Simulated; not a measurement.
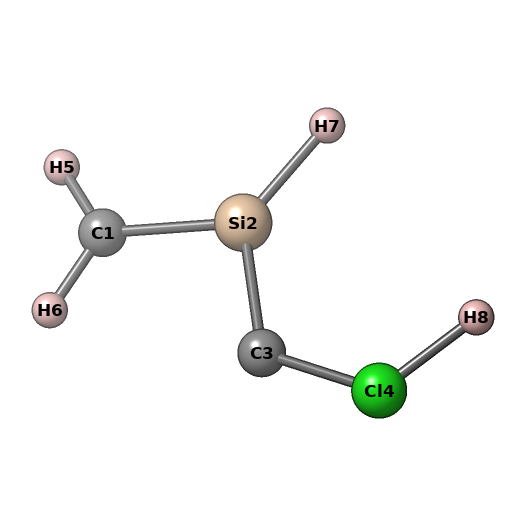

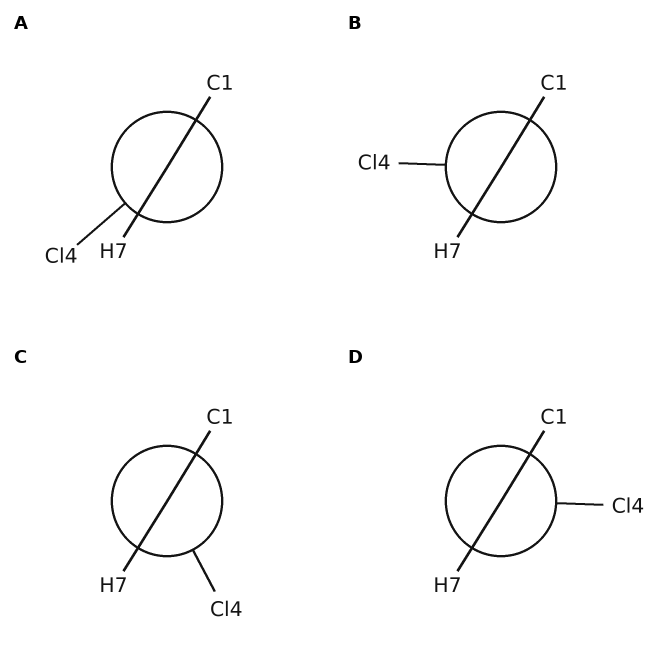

Depth is shown by fading: the farther an atom, the more it takes the colour of the background. Bonds that would overlap in a projection are set slightly apart. The species has charge +1 and is a spin singlet. The geometry was computed by an optimisation with PBE-D4/def2-SVP. No frequency run is at hand to confirm it as a minimum.

Q: Which Newman projection shows the view along Si2–C3, with Si2 in front?

A: A. The torsion angle C1–Si2–C3–Cl4 is −179°, antiperiplanar (anti).

Run time: the run behind this (8 atoms in its input) took 6 s of wall time on 2 threads of AMD EPYC 9B45. The host was shared with other jobs. The program was a development build.
